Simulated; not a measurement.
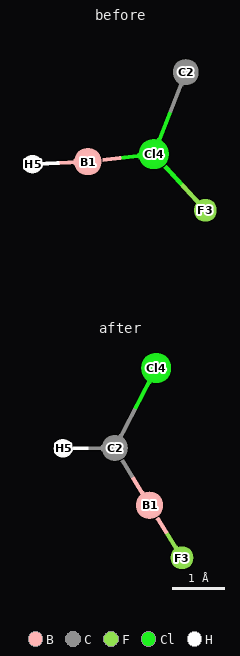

The structure of CHBClF before (top) and after (bottom) a relaxation, at one scale.

Style: ball-and-stick. Shown at a tilt.



Theory: RKS PBE-D4/def2-SVP.

Input file:
```yaml
crystal:
  periodic: [false, false, false]
  atoms:
    - {symbol: B, position_ang: [0.787152, 0.190153, 0.454137]}
    - {symbol: C, position_ang: [-0.894559, -1.514018, -0.646836]}
    - {symbol: F, position_ang: [-1.467432, 1.242757, -0.685567]}
    - {symbol: Cl, position_ang: [-0.425510, 0.090558, -0.225965]}
    - {symbol: H, position_ang: [1.811962, 0.198875, 1.021131]}
basis:
  gaussian: {orbitals: def2-SVP}
hamiltonian: {xc: pbe, dispersion: d4}
relax: {f_tol: 0.03, max_steps: 250}
```

Launched with:
```bash
dft run in.yaml --threads 2 --pin off --events-out ev --progress --plain --max-ram 4352MiB
```

Describe what moved and what it gained.

Over 58 accepted moves (62 points after the start) the energy falls by 13.627 eV. The largest force component goes from 13 to 0.015 eV/Å. The line search rejected the trial steps at points 44, 55, 59, 60 of the run, counted from 0. The atom that moves furthest after the best rigid fit is Cl4 (1.97 Å). Largest moves by element: Cl 1.97 Å, C 1.89 Å, B 1.48 Å, H 0.83 Å, F 0.82 Å. Near-neighbour distances that change, for instance: C2–H5 3.611 → 1.100 Å, F3–Cl4 1.620 → 3.858 Å, B1–F3 2.737 → 1.293 Å, B1–Cl4 1.394 → 2.727 Å. New bonds form, among them: B1–C2 (2.64 → 1.40 Å), B1–F3 (2.74 → 1.29 Å), C2–H5 (3.61 → 1.10 Å). Bonds break, among them: B1–Cl4 (1.39 → 2.73 Å), B1–H5 (1.17 → 2.23 Å), F3–Cl4 (1.62 → 3.86 Å).

The run behind this (5 atoms in its input) took 47 s of wall time on 2 threads of Intel Xeon Platinum 8488C. The host was shared with other jobs. The program was a development build.
